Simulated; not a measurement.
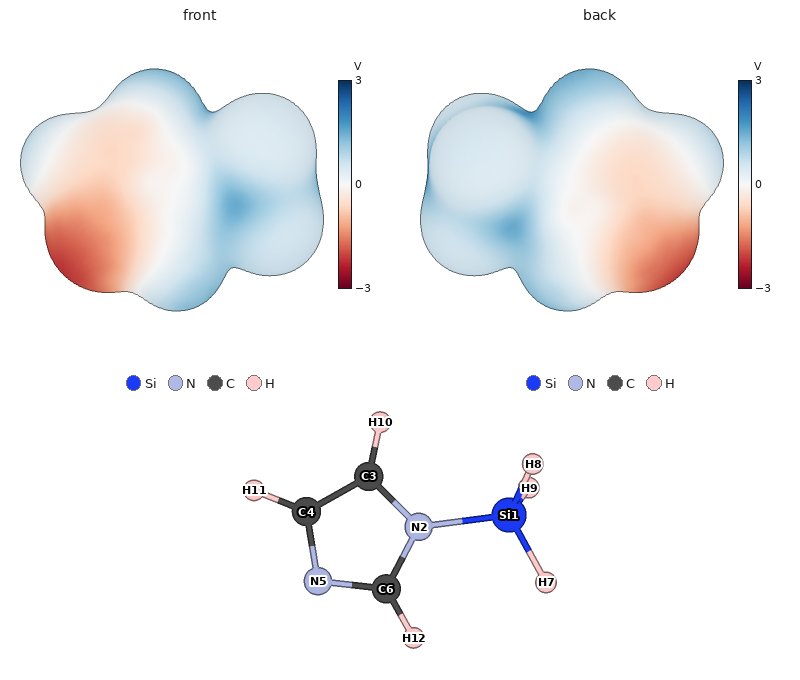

C₃H₆N₂Si. The molecular electrostatic potential painted on the density surface at 0.002 e/bohr³, seen from the front and from behind; the colour scale runs from red (negative) to blue (positive). The bare structure is drawn below in the same view.

Not at a stationary point (largest force 1.3 eV/Å).

All numbers below come from SCF PBE0, Gaussian basis.

```yaml
atoms:
  - { symbol: Si, position_ang: [1.8376, 0.0105, 0.0060] }
  - { symbol: N, position_ang: [0.0922, -0.0669, -0.0172] }
  - { symbol: C, position_ang: [-0.7691, 0.9577, 0.2476] }
  - { symbol: C, position_ang: [-2.0200, 0.3997, 0.1004] }
  - { symbol: N, position_ang: [-1.9258, -0.9260, -0.2441] }
  - { symbol: C, position_ang: [-0.6355, -1.1796, -0.3078] }
  - { symbol: H, position_ang: [2.4210, -1.3146, -0.3378] }
  - { symbol: H, position_ang: [2.3180, 0.4068, 1.3566] }
  - { symbol: H, position_ang: [2.3221, 1.0144, -0.9787] }
  - { symbol: H, position_ang: [-0.4544, 1.9596, 0.5087] }
  - { symbol: H, position_ang: [-2.9821, 0.8808, 0.2238] }
  - { symbol: H, position_ang: [-0.2040, -2.1424, -0.5574] }
```

### Which sites attract a positive test charge, and which a negative one?

A positive charge is drawn to the negative regions and a negative charge to the positive ones. The most negative region (about −2.1 V) lies over N5, the most positive (about +1.7 V) over Si1. N5 is a likely acceptor of a hydrogen bond.

Time and hardware: the run behind this (12 atoms in its input) took 8 s of wall time on one thread of AMD EPYC 9B14 (Zen 4). The host was shared with other jobs. The program was a development build.
